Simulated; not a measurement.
# Electrostatic potential of Mg/Au(111)

A slab of Mg/Au(111) between vacuum on both sides (PBE, 6 × 6 k-points in the plane). The curve is the electrostatic potential energy of an electron, averaged over planes parallel to the surface; zero is the Fermi level.

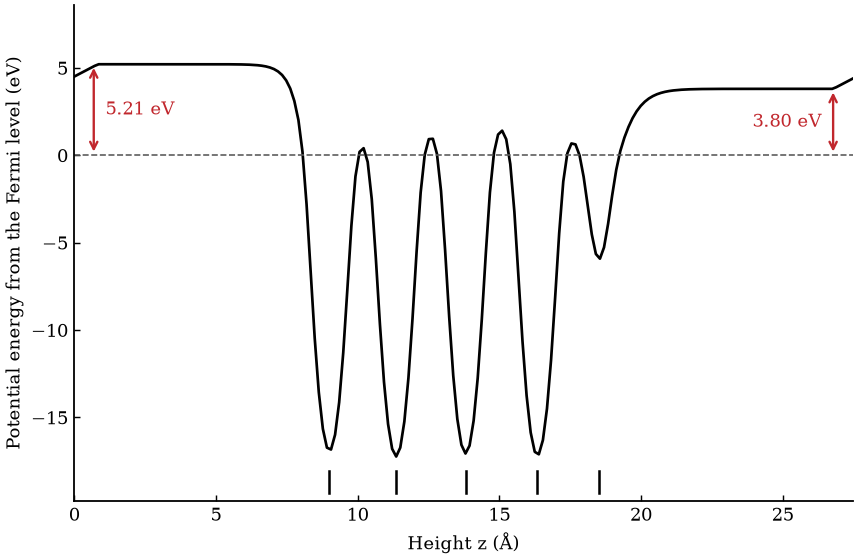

Away from the slab the potential is flat, and its height above the Fermi level is the work function: 3.80 eV on the upper face and 5.21 eV on the lower one. The difference of 1.41 eV is the step that the slab's dipole makes between its two sides. The kink at the cell's edge is the counter-step of the dipole correction. The ticks at the foot mark the five atomic layers, the adsorbate among them, 9.5 Å from the first to the last. There is one Mg atom to 14.4 Å² of surface. Mg sits on the upper face alone, in fcc hollows; whether it would rather sit elsewhere isn't told here. The lower face is bare. Near the atoms the curve depends on how their cores are smoothed; only its flat parts count here. With so few layers the work function can still change by about a tenth of an eV as the slab grows.

Unless a measurement is named, the values are calculated.

The run (relaxation of atoms and DOS, PBE, MgAu8, 18 atoms, k-mesh 6×6×1, cutoff 420 eV) took 5.2 min on 4 threads of Arm Neoverse V1, shared host.
